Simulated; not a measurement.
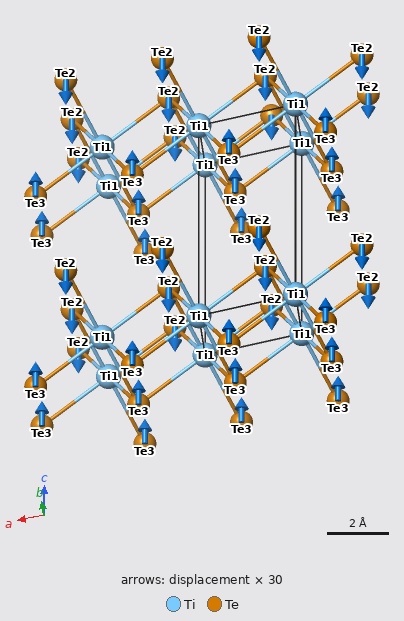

A relaxation of solid TiTe2 (built on the CdI2 type). The starting structure is drawn; blue arrows show the displacements (the part carried along by the change of the cell is left out), magnified 30 times.

A ball-and-stick model of the cell of the calculation, repeated 2 × 1 × 1 with one cell outlined, seen from a free direction.

Case: volume 28.519 Å^3/atom.

All numbers below come from DFT r2SCAN, scalar-relativistic, plane waves, PAW.

Input
```yaml
crystal:
  lattice:
    - [3.8344004318, 0.0, 0.0]
    - [-1.9172002159, 3.3206881822, 0.0]
    - [0.0, 0.0, 6.7193458075]
  atoms:
    - { symbol: Ti, position: [0.0, 0.0, 0.0] }
    - { symbol: Te, position: [0.3333333333, 0.6666666667, 0.2533453431] }
    - { symbol: Te, position: [0.6666666667, 0.3333333333, 0.7466546569] }
basis:
  ecutwfc: 500
  ecutrho_ratio: 4
kpoints:
  mp_grid: { grid: [10, 10, 6] }
hamiltonian:
  xc: r2scan
scf:
  occupations: { method: gaussian, width: 0.05 }
output:
  forces: true
  stress: true
  eigenvalues: true
relax:
  f_tol: 0.01
  max_steps: 40
  cell: { stress_tol: 0.1, fix: [volume] }
```

Run as
```bash
dft run input.yaml --threads 4 --pin off --max-ram 7168MiB --backend cpu --events-out ev --progress --plain --runs-dir out
```

Question: Atoms of which element are displaced furthest, and by how much?

Answer: Tellurium: up to 0.030 Å, against 0.000 Å for titanium.

Question: Describe the change and its energy.

Answer: The largest moves relative to the cell, 0.030 Å, are those of Te2 and Te3. Te2 goes along −c. Ti stays in place. The drawn cell changes at constant volume: a = b 3.834 → 3.820 Å (−0.4 %), c 6.719 → 6.770 Å (+0.8 %). Near-neighbour distances that change, for instance: Ti1–Te2 2.793 → 2.776 Å. The space group stays P-3m1 (No. 164). Over 1 accepted move (3 points after the start) the energy falls by 2.4 meV per atom. The largest force component goes from 0.23 to 0.008 eV/Å. The pressure goes from −1.02 to −0.07 GPa. The line search rejected the trial step at point 1 of the run. The SCF was repeated once at an unchanged geometry on a basis and grid sized afresh for the cell, which shifted the energy by less than 0.05 meV per atom at most.

Limits of the set-up: layers or molecules are held without a dispersion correction, so their spacing is unreliable.

Time and hardware: the r2SCAN fixed-volume relaxation behind this (3 atoms in its input) took 24 s of wall time on 4 threads of Arm Neoverse V2, with a peak memory of 0.71 GiB. The host was shared, and the program was a development build.
